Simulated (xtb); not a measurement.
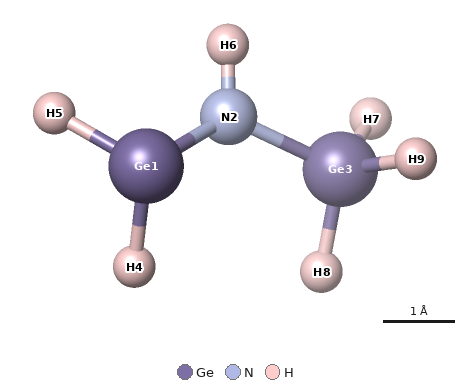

*The structure as given in the input (ball-and-stick view, seen at a tilt; atoms are numbered from 1 in the order of the input). Sticks mark near contacts.*

Property calculation of Ge$_{2}$NH$_{6}$

- system: Ge$_{2}$NH$_{6}$, multiplicity 2, SMILES [GeH2][NH][GeH3]
- method: GFN2-xTB (xtb 6.7.1 later snapshot)

The geometry comes from this level: GFN2-xTB.

**The input (coord)**
```
$coord
     -2.380544690975      2.320205735816     -1.438629601416  ge
      0.657700280415      1.007998812137     -0.294759480919  n
      1.017882079768     -1.776663810589      1.685030990806  ge
     -3.411749339922     -0.147700993901     -2.701344597891  h
     -1.289454621138      3.816320805943     -3.768983166521  h
      2.021118782071      2.318826235745     -0.033731611325  h
      3.760063659213     -2.474577462936      1.613561548773  h
     -0.609757928633     -3.782230146655      0.566558789424  h
      0.234760676462     -1.282179175559      4.372259334547  h
$end
```

**File xtb.inp**
```
$cube
   step=0.35
$write
   density=true
   spin density=true
$end
```

Run as:
```bash
xtb coord --uhf 1 -I xtb.inp --sp > out.txt
```

**The program's output**
```
* xtb version 6.7.1
   ID    Z sym.   atoms
    1   32 ge     1, 3
    2    7 n      2
    3    1 h      4-9

           -------------------------------------------------
          |                Calculation Setup                |
           -------------------------------------------------

          program call               : xtb coord --uhf 1 -I xtb.inp --sp
          coordinate file            : coord
          omp threads                :                     1

           -------------------------------------------------
          |                 G F N 2 - x T B                 |
           -------------------------------------------------

      * Hamiltonian:
        H0-scaling (s, p, d)           1.850000    2.230000    2.230000
        zeta-weighting                 0.500000
      * Dispersion:
        s8                             2.700000
        a1                             0.520000
        a2                             5.000000
        s9                             5.000000
      * Repulsion:
        kExp                           1.500000    1.000000
        rExp                           1.000000
      * Coulomb:
        alpha                          2.000000
        third order                    shell-resolved
        anisotropic                    true
        a3                             3.000000
        a5                             4.000000
        cn-shift                       1.200000
        cn-exp                         4.000000
        max-rad                        5.000000

          ...................................................
          :                      SETUP                      :
          :.................................................:
          :  # basis functions                  30          :
          :  # atomic orbitals                  28          :
          :  # shells                           14          :
          :  # electrons                        19          :
          :  max. iterations                   250          :
          :  Hamiltonian                  GFN2-xTB          :
          :  restarted?                      false          :
          :  GBSA solvation                  false          :
          :  PC potential                    false          :
          :  electronic temp.          300.0000000     K    :
          :  accuracy                    1.0000000          :
          :  -> integral cutoff          0.2500000E+02      :
          :  -> integral neglect         0.1000000E-07      :
          :  -> SCF convergence          0.1000000E-05 Eh   :
          :  -> wf. convergence          0.1000000E-03 e    :
          :  Broyden damping             0.4000000          :
          :  net charge                          0          :
          :  unpaired electrons                  1          :
          ...................................................

 iter      E             dE          RMSdq      gap      omega  full diag
   1     -9.4584380 -0.945844E+01  0.655E+00    3.91       0.0  T
   2     -9.5654614 -0.107023E+00  0.111E+01    3.71       1.0  T
   3     -9.7431485 -0.177687E+00  0.775E+00    4.53       1.0  T
   4     -9.8222015 -0.790530E-01  0.400E+00    4.85       1.0  T
   5     -9.8398766 -0.176750E-01  0.163E+00    5.10       1.0  T
   6     -9.8463023 -0.642579E-02  0.665E-01    5.05       1.0  T
   7     -9.8484599 -0.215760E-02  0.311E-01    5.08       1.0  T
   8     -9.8486039 -0.143979E-03  0.122E-01    5.06       1.0  T
   9     -9.8486211 -0.172083E-04  0.602E-02    5.05       1.0  T
  10     -9.8486351 -0.139199E-04  0.644E-03    5.06       5.2  T
  11     -9.8486352 -0.132756E-06  0.155E-03    5.06      21.4  T
  12     -9.8486352 -0.233109E-08  0.794E-04    5.06      42.0  T
  13     -9.8486352 -0.641579E-09  0.476E-04    5.06      70.0  T

   *** convergence criteria satisfied after 13 iterations ***

         #    Occupation            Energy/Eh            Energy/eV
      -------------------------------------------------------------
         1        2.0000           -0.6406417             -17.4327
       ...           ...                  ...                  ...
         4        2.0000           -0.4873380             -13.2611
         5        2.0000           -0.4556465             -12.3988
         6        2.0000           -0.4473051             -12.1718
         7        2.0000           -0.4343378             -11.8189
         8        2.0000           -0.4194805             -11.4146
         9        2.0000           -0.4072839             -11.0828
        10        1.0000           -0.3382764              -9.2050 (HOMO)
        11                         -0.1524247              -4.1477 (LUMO)
        12                         -0.1407957              -3.8312
        13                         -0.1183956              -3.2217
        14                         -0.1048609              -2.8534
        15                         -0.0921851              -2.5085
       ...                                ...                  ...
        28                          1.2303339              33.4791
      -------------------------------------------------------------
                  HL-Gap            0.1858517 Eh            5.0573 eV
             Fermi-level           -0.3090653 Eh           -8.4101 eV

 SCC (total)                   0 d,  0 h,  0 min,  0.008 sec
 SCC setup                      ...        0 min,  0.000 sec (  1.193%)
 Dispersion                     ...        0 min,  0.000 sec (  0.636%)
 classical contributions        ...        0 min,  0.000 sec (  0.118%)
 integral evaluation            ...        0 min,  0.001 sec ( 11.758%)
 iterations                     ...        0 min,  0.005 sec ( 63.411%)
 molecular gradient             ...        0 min,  0.002 sec ( 21.358%)
 printout                       ...        0 min,  0.000 sec (  1.344%)

         :::::::::::::::::::::::::::::::::::::::::::::::::::::
         ::                     SUMMARY                     ::
         :::::::::::::::::::::::::::::::::::::::::::::::::::::
         :: total energy              -9.791064586983 Eh    ::
         :: gradient norm              0.000531143356 Eh/a0 ::
         :: HOMO-LUMO gap              5.057282414223 eV    ::
         ::.................................................::
         :: SCC energy                -9.848632940699 Eh    ::
         :: -> isotropic ES            0.003214593145 Eh    ::
         :: -> anisotropic ES         -0.000036737004 Eh    ::
         :: -> anisotropic XC          0.003157369096 Eh    ::
         :: -> dispersion             -0.005130308738 Eh    ::
         :: repulsion energy           0.057568353716 Eh    ::
         :: add. restraining           0.000000000000 Eh    ::
         :: total charge               0.000000000000 e     ::
         :::::::::::::::::::::::::::::::::::::::::::::::::::::

           -------------------------------------------------
          |                Property Printout                |
           -------------------------------------------------

    * Orbital Energies and Occupations

         #    Occupation            Energy/Eh            Energy/eV
      -------------------------------------------------------------
         1        2.0000           -0.6406417             -17.4327
         2        2.0000           -0.6197757             -16.8650
         3        2.0000           -0.5655615             -15.3897
         4        2.0000           -0.4873380             -13.2611
         5        2.0000           -0.4556465             -12.3988
         6        2.0000           -0.4473051             -12.1718
         7        2.0000           -0.4343378             -11.8189
         8        2.0000           -0.4194805             -11.4146
         9        2.0000           -0.4072839             -11.0828
        10        1.0000           -0.3382764              -9.2050 (HOMO)
        11                         -0.1524247              -4.1477 (LUMO)
        12                         -0.1407957              -3.8312
        13                         -0.1183956              -3.2217
        14                         -0.1048609              -2.8534
        15                         -0.0921851              -2.5085
        16                         -0.0280453              -0.7632
        17                         -0.0007283              -0.0198
        18                          0.0484846               1.3193
        19                          0.0730345               1.9874
        20                          0.0734072               1.9975
        21                          0.1074691               2.9244
       ...                                ...                  ...
        28                          1.2303339              33.4791
      -------------------------------------------------------------
                  HL-Gap            0.1858517 Eh            5.0573 eV
             Fermi-level           -0.3090653 Eh           -8.4101 eV

     #   Z          covCN         q      C6AA      α(0)
     1  32          2.754     0.174   217.085    28.715
     2   7          2.523    -0.342    28.849     7.977
     3  32          3.743     0.160   168.476    23.300
     4   1          0.917    -0.042     3.910     3.093
     5   1          0.912    -0.046     4.000     3.128
     6   1          0.862     0.161     1.329     1.806
     7   1          0.938    -0.023     3.480     2.916
     8   1          0.940    -0.015     3.329     2.852
     9   1          0.937    -0.027     3.575     2.956

 Mol. C6AA /au·bohr⁶  :       1898.749001
 Mol. C8AA /au·bohr⁸  :     107077.645677
 Mol. α(0) /au        :         76.743835

Wiberg/Mayer (AO) data.
largest (>0.10) Wiberg bond orders for each atom

 ---------------------------------------------------------------------------
     #   Z sym  total        # sym  WBO       # sym  WBO       # sym  WBO
 ---------------------------------------------------------------------------
     1  32      2.815 --     2      1.110     4      0.841     5      0.833
     2   7      3.351 --     1      1.110     3      1.050     6      0.940
     3  32      3.624 --     2      1.050     8      0.854     7      0.843
                             9      0.840
     4   1      0.983 --     1      0.841
     5   1      0.981 --     1      0.833
     6   1      0.974 --     2      0.940
     7   1      0.999 --     3      0.843
     8   1      1.000 --     3      0.854
     9   1      0.999 --     3      0.840
 ---------------------------------------------------------------------------

Topologies differ in total number of bonds
Writing topology from bond orders to xtbtopo.mol

molecular dipole:
                 x           y           z       tot (Debye)
 q only:       -0.031       0.126       0.238
   full:        0.199       0.140       0.471       1.346
molecular quadrupole (traceless):
                xx          xy          yy          xz          yz          zz
 q only:        0.702      -0.504       0.889       0.230      -0.077      -1.591
  q+dip:        0.786       2.145       0.659      -1.495       2.317      -1.446
   full:        0.924       1.167       1.009      -0.386       1.233      -1.934

 cube_pthr     :   0.050
 cube_step     :   0.350
 cube_boundoffset     :   3.000
 non-zero P (%):   9.462   nmat:      44
 Grid Boundaries (x y z) :
   6.7600636592129995        6.8163208059430005        7.3722593345470004
  -6.4117493399220002       -6.7822301466549995       -6.7689831665210001
 Total # of points       60762
 writing spindensity.cub
 N    (numint) :  0.563
cpu  time for cube

 cube_pthr     :   0.050
 cube_step     :   0.350
 cube_boundoffset     :   3.000
 non-zero P (%):  25.591   nmat:     119
 Grid Boundaries (x y z) :
   6.7600636592129995        6.8163208059430005        7.3722593345470004
  -6.4117493399220002       -6.7822301466549995       -6.7689831665210001
 Total # of points       60762
 writing density.cub
 N    (numint) : 11.768
cpu  time for cube

           -------------------------------------------------
          | TOTAL ENERGY               -9.791064586983 Eh   |
          | GRADIENT NORM               0.000531143356 Eh/α |
          | HOMO-LUMO GAP               5.057282414223 eV   |
           -------------------------------------------------

------------------------------------------------------------------------
------------------------------------------------------------------------
 total:
 *  cpu-time:     0 d,  0 h,  0 min,  1.040 sec
 * ratio c/w:     0.992 speedup
 SCF:
 *  cpu-time:     0 d,  0 h,  0 min,  0.007 sec
 * ratio c/w:     0.934 speedup
```

**Standard error**
```
normal termination of xtb
```

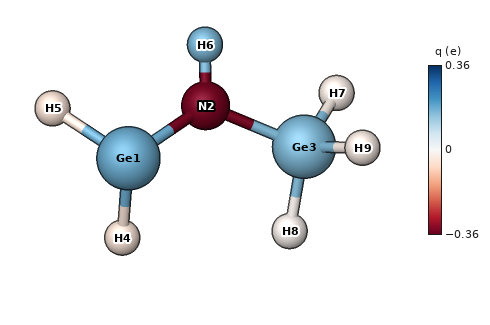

*Mulliken charges, as the colour of each atom (ball-and-stick view, seen at a tilt; atoms are numbered from 1 in the order of the input).*

By element: Ge +0.16 to +0.17, N −0.34 and H −0.05 to +0.16 e.

**Key numbers**

| quantity | value |
| --- | --- |
| outcome | converged |
| electrons treated | 19 |
| total energy | −9.791065 hartree |
| dispersion energy | −0.005130 hartree |
| basis functions | 30 |
| dipole moment | 1.35 D |
| hardware | 1 thread of Arm Neoverse N1, 98 GiB of memory available, shared host |
| wall time | 1.1 s |
| peak memory | 0.075 GiB |
